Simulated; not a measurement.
## Run report: WS2, single-point calculation

WS2 (slab, 3 atoms in the cell), computed with DFT PBE, scalar-relativistic, plane waves, PAW, no spin polarisation.

Figures and captions count atoms from 1; the log counts them from 0 in places.

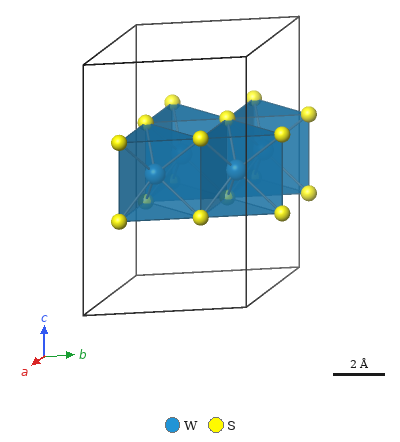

**Figure 1.** The structure (polyhedral view of the 2 × 2 repeat of the cell, with the vacuum cut short, seen slightly off an axis; polyhedra are completed across the faces of the cell). An atom can appear more than once, as a periodic image.

Input file
```yaml
crystal:
  lattice:
    - [3.277692, 0.0, 0.0]
    - [-1.638846, 2.838565, 0.0]
    - [0.0, 0.0, 18.0]
  atoms:
    - { symbol: W, position: [0.33333333, 0.66666667, 0.5] }
    - { symbol: S, position: [0.66666667, 0.33333333, 0.58931663] }
    - { symbol: S, position: [0.66666667, 0.33333333, 0.41068337] }
  periodic: [true, true, false]
basis:
  ecutwfc: 420
kpoints:
  mp_grid: { grid: [6, 6, 1] }
hamiltonian:
  xc: pbe
scf:
  occupations: { method: gaussian, width: 0.1 }
output:
  forces: true
  stress: true
  eigenvalues: true
```

Run on 4 threads of AMD EPYC (Zen 5), 32 GiB of memory available, shared host.

Command:
```bash
dft run input.yaml --threads 4 --pin off --max-ram 11264MiB --backend cpu --events-out ev --progress --plain --runs-dir out
```

The program's output
```
Warning: crystal.periodic: the lattice vector that does not repeat stood 0.000° off the slab's normal, 18.000 Å along it as the deck builds it. The run solves the slab on a vector along the normal, 30.231 Å long, with every atom where it was (on the deck's vector they left 14.78 Å outside them, and the widest stretch free of ions among them is 1.61 Å). A fractional position that the run reports is one of the run's cell, which starts as this one, and not of the deck's: it goes into a deck with that cell's vectors. The slab on that cell runs as it stands in a deck that lists each atom with its symbol and moment, types crystal.periodic and leaves out crystal.checkpoint, crystal.saddle_side, crystal.structure_sha256, crystal.space_group, crystal.setting, crystal.reduce_to_primitive, crystal.supercell, crystal.defects and each atom's wyckoff. Where those keys changed the vectors of the plane, lay the indices of each lattice_plane and lattice_line anew on these rows. Along the normal they count this vector already. An outside_sphere can name other atoms there (type this run's as sites). In the order of the run's atom list the slab is: crystal.lattice: [[3.277692, 0.0, 0.0], [-1.638846, 2.838565, 0.0], [0.0, -0.0, 30.23079736]]; position: [0.33333333, 0.66666667, 0.2977096466502199]; position: [0.6666666700000001, 0.33333333, 0.3508904913647967]; position: [0.6666666700000001, 0.33333333, 0.244528801935643];
crystal.periodic: the lattice vector that does not repeat stood 0.000° off the slab's normal, 18.000 Å along it as the deck builds it. The run solves the slab on a vector along the normal, 30.231 Å long, with every atom where it was (on the deck's vector they left 14.78 Å outside them, and the widest stretch free of ions among them is 1.61 Å). A fractional position that the run reports is one of the run's cell, which starts as this one, and not of the deck's: it goes into a deck with that cell's vectors. The slab on that cell runs as it stands in a deck that lists each atom with its symbol and moment, types crystal.periodic and leaves out crystal.checkpoint, crystal.saddle_side, crystal.structure_sha256, crystal.space_group, crystal.setting, crystal.reduce_to_primitive, crystal.supercell, crystal.defects and each atom's wyckoff. Where those keys changed the vectors of the plane, lay the indices of each lattice_plane and lattice_line anew on these rows. Along the normal they count this vector already. An outside_sphere can name other atoms there (type this run's as sites). In the order of the run's atom list the slab is: crystal.lattice: [[3.277692, 0.0, 0.0], [-1.638846, 2.838565, 0.0], [0.0, -0.0, 30.23079736]]; position: [0.33333333, 0.66666667, 0.2977096466502199]; position: [0.6666666700000001, 0.33333333, 0.3508904913647967]; position: [0.6666666700000001, 0.33333333, 0.244528801935643];
Engine: dft, x86_64-unknown-linux-gnu
Pseudopotentials: kind: paw
Pseudopotential: W, paw, valence charge 14, recommended cutoff 420 eV (normal), W.paw
Pseudopotential: S, paw, valence charge 6, recommended cutoff 420 eV (normal), S.paw
Functional definition: PBE
  parameter kappa = 0.804
  parameter beta = 0.06672455060314922
  exchange = pbe_x(kappa = kappa, mu = beta*pi^2/3)
  correlation = pbe_c(beta = beta)
Crystal: 3 atoms, lattice volume = 281.266 Å³
Basis set: ecut = 420 eV, 5597 PW (Γ), exchange–correlation on 48×48×432 points (8 copies of the dense FFT grid, shifted against one another)
Bands: 17, of which v1, the nominal top of the filled ones, is band 13 counted from 1 (12 counted from 0)
Symmetry: 12 space group operations
Space group: P-6m2 (ITA 187), of the structure as read, at distance tolerance 6.6e-5 Å
k-points: 7 of 36 (time reversal used)
Non-local potential: W, projectors of the file, l = 0: 3, l = 1: 2, l = 2: 2, l = 3: 1
Non-local potential: S, projectors of the file, l = 0: 2, l = 1: 2, l = 2: 2
PAW form: soft (Blöchl's): semilocal exchange-correlation on the pseudo side does not see the compensation charge
PAW one-centre angular grid: W, 590 points (default); XC on 64 Gauss nodes
PAW one-centre angular grid: S, 110 points (default); XC on 64 Gauss nodes
Initial density: superposition of atomic densities (neutral atoms: chi_scale 0, normalization atom), corrected by the library's trained network
Initial wavefunctions: pseudopotential atomic-orbital guess
Functional: x = pbe(κ = 0.804, μ = 0.2195149727645171), c = pbe(β = 0.06672455060314922)
SCF iter   1: F=—  HF=-12191.271971 eV  |F-HF|=—  |Δ(HF+E_count)|=         —  Δρ=2.33e-3  dr2=1.13e-2  ethr=1.77e-3  ⟨swp⟩=12.6  Hψ=1089  notcnv=0
preconditioner: auto → none  [insulator: Δε(μ)=1.563 eV  Ē_g=8.151 eV  σ=0.100 eV  W_gap=1.00  n_scr=16 (ndim 8)  ℏωp=9.4 eV  f_vac=0.765  D(μ)=0.00/eV (n_scr^D=0)  ε∞_Penn≈2.3]
SCF iter   2: F=—  HF=-12191.282116 eV  |F-HF|=—  |Δ(HF+E_count)|=   1.01e-2  Δρ=1.98e-3  dr2=3.12e-2  ethr=4.36e-5  ⟨swp⟩=3.3  Hψ=330  notcnv=0
SCF iter   3: F=—  HF=-12191.279142 eV  |F-HF|=—  |Δ(HF+E_count)|=   2.97e-3  Δρ=1.02e-3  dr2=3.56e-3  ethr=4.36e-5  ⟨swp⟩=2.4  Hψ=189  notcnv=0
SCF iter   4: F=—  HF=-12191.280411 eV  |F-HF|=—  |Δ(HF+E_count)|=   1.27e-3  Δρ=2.60e-4  dr2=9.09e-5  ethr=1.37e-5  ⟨swp⟩=3.1  Hψ=218  notcnv=0
SCF iter   5: F=—  HF=-12191.280539 eV  |F-HF|=—  |Δ(HF+E_count)|=   1.29e-4  Δρ=4.62e-5  dr2=5.36e-6  ethr=3.50e-7  ⟨swp⟩=3.3  Hψ=280  notcnv=0
SCF iter   6: F=—  HF=-12191.280544 eV  |F-HF|=—  |Δ(HF+E_count)|=   4.86e-6  Δρ=1.34e-5  dr2=2.71e-7  ethr=2.06e-8  ⟨swp⟩=3.3  Hψ=253  notcnv=0
SCF iter   7: F=-12191.280544 eV  HF=-12191.280544 eV  |F-HF|=2.19e-8  |Δ(HF+E_count)|=   2.40e-7  Δρ=2.69e-6  dr2=1.52e-8  ethr=3.85e-10  ⟨swp⟩=13.1  Hψ=904  notcnv=0
SCF 1 converged in 7 iterations: F = -12191.280544 eV  dr2 = 1.52e-8
  greatest PAW one-centre occupation: 1.000 electrons in one spin orbital (limit 2), on the W atom at site 0 (counted from 0), in its partial waves of l = 0
SCF converged after 7 iterations
Free energy (F): -12191.280544 eV
Harris-Foulkes:  -12191.280544 eV  (|F-HF|=2.19e-8)
Internal energy: -12191.280544 eV  (E = F + TS)
E sigma→0 (E₀):  -12191.280544 eV
Fermi energy:    -4.936904 eV
--- Per-component energies (eV) ---
  E_band       = -620.670470
  E_kinetic    = 658.309273
  E_local      = -41680.569743  (includes V_loc(G=0)·N_el)
  E_nonlocal   = 57.034907
  E_hartree    = 20445.080882
  E_xc         = -459.102889
  E_vxc        = -410.954568  (∫ρ·V_xc dr)
  E_paw        = -9762.678700  (= ΣΔE_a)
  E_vpaw       = -134.655650  (= ΣTr[D̂ρ^β])
  E_aug_tail   = -0.000054  (compensation charges beyond the density's cutoff)
  E_ewald      = 18550.645780
  E_smearing   = -0.000000  (= −TS)
  E_closure    = -0.000000  (closes the sum)
  Σ components = -12191.280544   (vs F -12191.280544, Δ=0.00e0)
--- Forces (eV/Å), atoms counted from 1 ---
  atom   1  W      0.00000000     0.00000000     0.00000000
  atom   2  S      0.00000000    -0.00000000    -1.16666394
  atom   3  S     -0.00000000     0.00000000     1.16666394
  max |Σ_I F_I| component: 9.25e-18 eV/Å
--- 2D stress c σ (N/m, compression-positive) ---
       -6.534696      -0.000000       0.000000
        0.000000      -6.534696       0.000000
        0.000000       0.000000       0.000000
  P = ½ c Tr σ = -6.5347 N/m
--- Band table (eV; the first three rows and the last of 7) ---
  k-point 0: bands = ["-79.9043", "-44.0981", "-44.0121", "-44.0121", "-19.9910", "-18.5944", "-11.6636", "-8.3957", "-8.3957", "-7.7115", "-7.3132", "-7.3132", "-5.7301", "-3.1282", "-3.1282", "-3.0598", "-3.0598"]
  k-point 1: bands = ["-79.9016", "-44.0878", "-44.0711", "-44.0261", "-19.6122", "-18.4431", "-11.1978", "-9.3383", "-8.6602", "-8.0386", "-7.8441", "-7.1347", "-6.0606", "-3.5709", "-3.3255", "-3.2143", "-2.5221"]
  k-point 2: bands = ["-79.8964", "-44.1873", "-44.0673", "-44.0540", "-18.7311", "-18.0998", "-11.0925", "-10.0286", "-9.9019", "-8.6125", "-7.5949", "-7.3479", "-6.7971", "-3.4627", "-3.3570", "-2.4379", "-1.7438"]
  k-point 6: bands = ["-79.8924", "-44.1853", "-44.1640", "-44.0519", "-17.9317", "-17.7657", "-10.9961", "-10.7433", "-9.8868", "-9.4725", "-8.8061", "-8.0286", "-5.7428", "-4.1408", "-2.5602", "-2.1566", "-0.9151"]
```

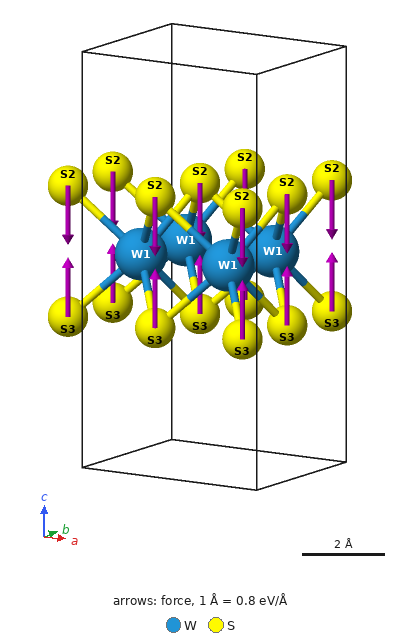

**Figure 2.** Forces on the atoms as pink arrows (ball-and-stick view of the 2 × 2 repeat of the cell, with the vacuum cut short, seen slightly off an axis; bonded neighbours outside the cell are drawn too; atoms are numbered from 1 in the order of the input). The largest act on S2, S3 (1.17 eV/Å). The geometry is not a stationary point of this energy.

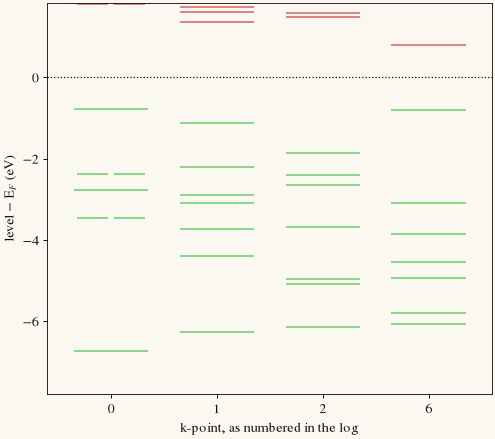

**Figure 3.** Kohn–Sham levels near the Fermi level (dotted) at the few k-points that the log prints; levels within 0.02 eV of each other stand side by side. Among these points the highest filled and lowest empty levels are 1.59 eV apart, which is the gap on the mesh.

Key numbers

- outcome: converged
- electrons treated: 26
- free energy: −12191.2805 eV
- Fermi energy: −4.937 eV
- gap on the k-point mesh: 1.59 eV
- largest force (length of the vector): 1.167 eV/Å
- peak memory: 0.54 GiB

Remarks

Spin–orbit coupling is left out, which matters for W.

The PBE single point behind this (3 atoms in its input) took 0.43 s of wall time on 4 threads of AMD EPYC 9R45 (Zen 5). The machine was shared, and the program was a development build.
